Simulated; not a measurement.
# Electrostatic potential of Si/Pb(110)

A slab of Si/Pb(110) between vacuum on both sides (PBE, 3 × 5 k-points in the plane). The curve is the electrostatic potential energy of an electron, averaged over planes parallel to the surface; zero is the Fermi level.

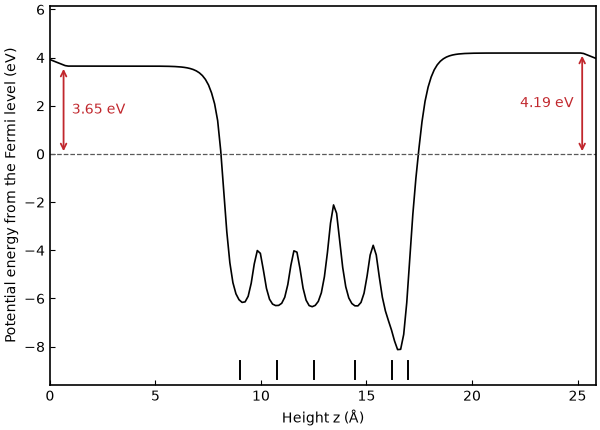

Away from the slab the potential is flat, and its height above the Fermi level is the work function: 4.19 eV on the upper face and 3.65 eV on the lower one. The difference of 0.54 eV is the step that the slab's dipole makes between its two sides. The kink at the cell's edge is the counter-step of the dipole correction. The ticks at the foot mark the six atomic layers, the adsorbate among them, 7.9 Å from the first to the last. There is one Si atom to 34.7 Å² of surface. Si sits on the upper face alone. The lower face is bare. Near the atoms the curve depends on how their cores are smoothed; only its flat parts count here. With so few layers the work function can still change by about a tenth of an eV as the slab grows.

Unless a measurement is named, the values are calculated.

The run (relaxation of atoms and DOS, PBE, SiPb10, 22 atoms, k-mesh 3×5×1, cutoff 420 eV) took 5 min on 4 threads of Arm Neoverse V1, shared host.
